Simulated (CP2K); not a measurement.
# AM1 run of GeH2 (SMILES [GeH2])

What is the energy change on altering one bond length of GeH2 at AM1? 

Program for the calculation: CP2K 2026.2.

## (1) The system as given

GeH2 has 3 atoms, charge 0, and is taken as a singlet. SMILES: `[GeH2]`. Geometry: relaxed at PBE0-D4/def2-TZVP.

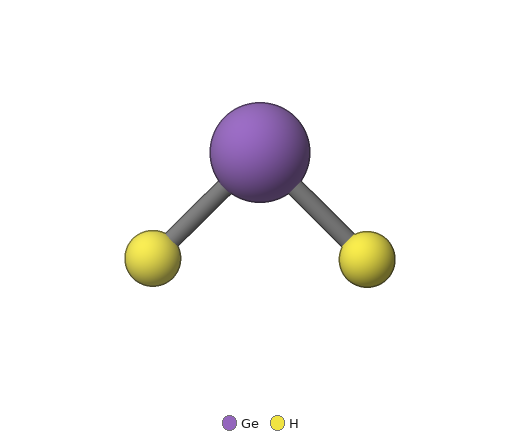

Viewed from a chosen angle; germanium purple, hydrogen yellow.

## (2) The energy at AM1

gas.inp

```
&GLOBAL
  PROJECT gas
  RUN_TYPE ENERGY
  PRINT_LEVEL MEDIUM
&END GLOBAL

&FORCE_EVAL
  METHOD Quickstep
  &DFT
    # Quickstep
    &QS
      METHOD AM1
      EPS_DEFAULT 1.0E-10
      &SE
        &COULOMB
          CUTOFF [angstrom] 50
          RC_RANGE [angstrom] 0
        &END COULOMB
        &EXCHANGE
          CUTOFF [angstrom] 50
          RC_RANGE [angstrom] 0
        &END EXCHANGE
      &END SE
    &END QS
    # isolated system
    &POISSON
      PERIODIC NONE
      POISSON_SOLVER ANALYTIC
    &END POISSON
    &SCF
      SCF_GUESS ATOMIC
      EPS_SCF 1.0E-07
      MAX_SCF 100
      ADDED_MOS 2
      &DIAGONALIZATION
        ALGORITHM STANDARD
      &END DIAGONALIZATION
      &MIXING
        METHOD DIRECT_P_MIXING
        ALPHA 0.4
      &END MIXING
    &END SCF
    &PRINT
      &MOMENTS
        PERIODIC F
        REFERENCE COM
        MAX_MOMENT 1
      &END MOMENTS
      &MO ON
        ENERGIES T
        OCCUPATION_NUMBERS T
        NDIGITS 6
        &EACH
          QS_SCF 0
        &END EACH
        ADD_LAST NUMERIC
      &END MO
      &HIRSHFELD OFF
      &END HIRSHFELD
    &END PRINT
  &END DFT
  &SUBSYS
    # vacuum box
    &CELL
      ABC 17.4 17.9 16.8
      PERIODIC NONE
    &END CELL
    &COORD
      Ge    -0.570100     0.405100    -0.263700
      H      0.783000     0.743600     0.509000
      H     -0.212900    -1.148700    -0.245300
    &END COORD
    &TOPOLOGY
      &CENTER_COORDINATES
      &END CENTER_COORDINATES
    &END TOPOLOGY
  &END SUBSYS
&END FORCE_EVAL
```

Started as:

```
$ OMP_NUM_THREADS=1 cp2k.psmp -i gas.inp > gas.out 2>&1
```

What it wrote:

```text
CP2K| version string:                                       CP2K version 2026.2
[...]
 GLOBAL| Method name                                                        CP2K
[...]
 GLOBAL| Run type                                                         ENERGY
[...]
                             - Atoms:                                          3
[...]
                             - Spherical basis functions:                      6
[...]
 Number of electrons:                                                          6
[...]
     1 P_Mix/Diag. 0.40E+00    0.0     0.80468624        -3.1125516262 -3.11E+00
[...]
    20 DIIS/Diag.  0.40E-07    0.0     0.00000005        -3.9305449589  1.60E-14
  *** SCF run converged in    20 steps ***
  Core-core repulsion energy [eV]:                             64.92927562082133
  Core Hamiltonian energy [eV]:                              -147.98307798685514
  Two-electron integral energy [eV]:                          -47.80353055051884
  Electronic energy [eV]:                                    -171.88484326211454
  Total energy [eV]:                                         -106.95556764129323
  Atomic reference energy [eV]:                               109.90113478207294
  Heat of formation [kcal/mol]:                                67.92639732381646
[...]
 SE_DIPOLE| Moment [Debye]         -1.19696501       0.85060847      -0.55364848
 SE_DIPOLE| Derivative [a.u.]       0.00000000       0.00000000       0.00000000
 ENERGY| Total FORCE_EVAL ( QS ) energy [hartree]             -3.930544958871080
[...]
```

Wall time 0.95 s (1 thread of Intel Xeon at 2.60GHz (Ice Lake), shared host); peak memory 0.18 GiB.

## (3) The distorted shape

mol.inp

```
&GLOBAL
 PROJECT_NAME mol
 RUN_TYPE ENERGY
 PRINT_LEVEL MEDIUM
&END GLOBAL

&FORCE_EVAL
 METHOD Quickstep
 &DFT
  # Quickstep
  &QS
   METHOD AM1
   EPS_DEFAULT 1.0E-10
   &SE
    &COULOMB
     CUTOFF [angstrom] 50
     RC_RANGE [angstrom] 0
    &END COULOMB
    &EXCHANGE
     CUTOFF [angstrom] 50
     RC_RANGE [angstrom] 0
    &END EXCHANGE
   &END SE
  &END QS
  &POISSON
   PERIODIC NONE
   POISSON_SOLVER ANALYTIC
  &END POISSON
  # self-consistent field
  &SCF
   SCF_GUESS ATOMIC
   EPS_SCF 1.0E-07
   MAX_SCF 100
   ADDED_MOS 2
   &DIAGONALIZATION
    ALGORITHM STANDARD
   &END DIAGONALIZATION
   &MIXING
    METHOD DIRECT_P_MIXING
    ALPHA 0.4
   &END MIXING
  &END SCF
  &PRINT
   &MOMENTS
    PERIODIC F
    REFERENCE COM
    MAX_MOMENT 1
   &END MOMENTS
   &MO ON
    ENERGIES T
    OCCUPATION_NUMBERS T
    NDIGITS 6
    &EACH
     QS_SCF 0
    &END EACH
    ADD_LAST NUMERIC
   &END MO
   &HIRSHFELD OFF
   &END HIRSHFELD
  &END PRINT
 &END DFT
 &SUBSYS
  &CELL
   ABC 17.4 18.1 16.8
   PERIODIC NONE
  &END CELL
  &COORD
   Ge    -0.623680     0.638169    -0.266460
   H      0.729420     0.976669     0.506240
   H     -0.212900    -1.148700    -0.245300
  &END COORD
  &TOPOLOGY
   &CENTER_COORDINATES
   &END CENTER_COORDINATES
  &END TOPOLOGY
 &END SUBSYS
&END FORCE_EVAL
```

Started as:

```
$ OMP_NUM_THREADS=1 cp2k.psmp -i mol.inp -o mol.out
```

What it wrote:

```text
CP2K| version string:                                       CP2K version 2026.2
[...]
 GLOBAL| Method name                                                        CP2K
[...]
 GLOBAL| Run type                                                         ENERGY
[...]
                             - Atoms:                                          3
[...]
                             - Spherical basis functions:                      6
[...]
 Number of electrons:                                                          6
[...]
     1 P_Mix/Diag. 0.40E+00    0.0     0.78488088        -3.1380920038 -3.14E+00
[...]
    34 DIIS/Diag.  0.64E-07    0.0     0.00000010        -3.9133750174 -2.31E-14
  *** SCF run converged in    34 steps ***
  Core-core repulsion energy [eV]:                             61.46177393346395
  Core Hamiltonian energy [eV]:                              -148.24766163163682
  Two-electron integral energy [eV]:                          -39.40492414889936
  Electronic energy [eV]:                                    -167.95012370608649
  Total energy [eV]:                                         -106.48834977262254
  Atomic reference energy [eV]:                               109.90113478207294
  Heat of formation [kcal/mol]:                                78.70069818586045
[...]
 SE_DIPOLE| Moment [Debye]         -1.22420321       0.84767967      -0.56876423
 SE_DIPOLE| Derivative [a.u.]       0.00000000       0.00000000       0.00000000
 ENERGY| Total FORCE_EVAL ( QS ) energy [hartree]             -3.913375017381385
[...]
```

Run time: 0.95 s. Hardware: 1 thread of Intel Xeon at 2.60GHz (Ice Lake), shared host; peak memory 0.19 GiB.

## (4) Outcome

At AM1:

```
                                                          quantity          value
                                         first shape: total energy    -3.93054 Eh
                                        first shape: dipole moment         1.57 D
                                          first shape: HOMO energy       -8.07 eV
                                          first shape: LUMO energy       -1.71 eV
                                        first shape: HOMO–LUMO gap        6.36 eV
                                    first shape: heat of formation  67.9 kcal/mol
                                     distorted shape: total energy    -3.91338 Eh
                                    distorted shape: dipole moment         1.59 D
                                      distorted shape: HOMO energy       -8.06 eV
                                      distorted shape: LUMO energy       -1.81 eV
                                    distorted shape: HOMO–LUMO gap        6.25 eV
                                distorted shape: heat of formation  78.7 kcal/mol
energy change with the Ge1–H3 bond stretched from 1.594 to 1.834 Å       0.467 eV
```

With the Ge1–H3 bond stretched from 1.594 to 1.834 Å the energy rises by 0.47 eV (10.8 kcal/mol). The first shape isn't relaxed at this level, so the change isn't measured from a minimum.
